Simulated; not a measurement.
# States layer by layer in puckered SnS bilayer

The density of states of puckered SnS bilayer, projected onto the atoms of each layer (PBE-D3(BJ), 10 × 12 k-points in the plane). Symbols along the top name the layers, the dashed line is the valence edge. The brightest or darkest 1 % of values share one colour.

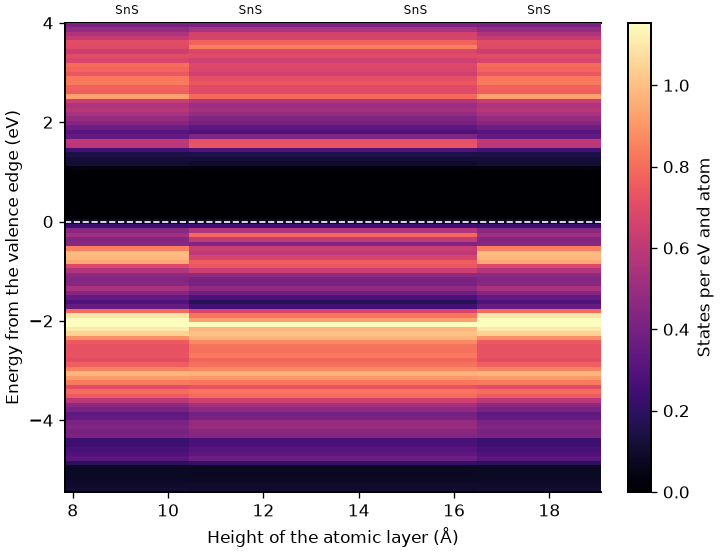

On this mesh of k-points the gap is 1.05 eV, and no layer has states in it. Only some of the empty bands were computed, so the map stops below the last of them and may lack states near its top. Spin–orbit coupling is left out. Whether such a sheet can be made isn't tested here.

The run (SCF, bands and DOS, PBE-D3(BJ), SnS, 8 atoms, k-mesh 10×12×1, cutoff 420 eV) took 57 s on 4 threads of Arm Neoverse V1, shared host.
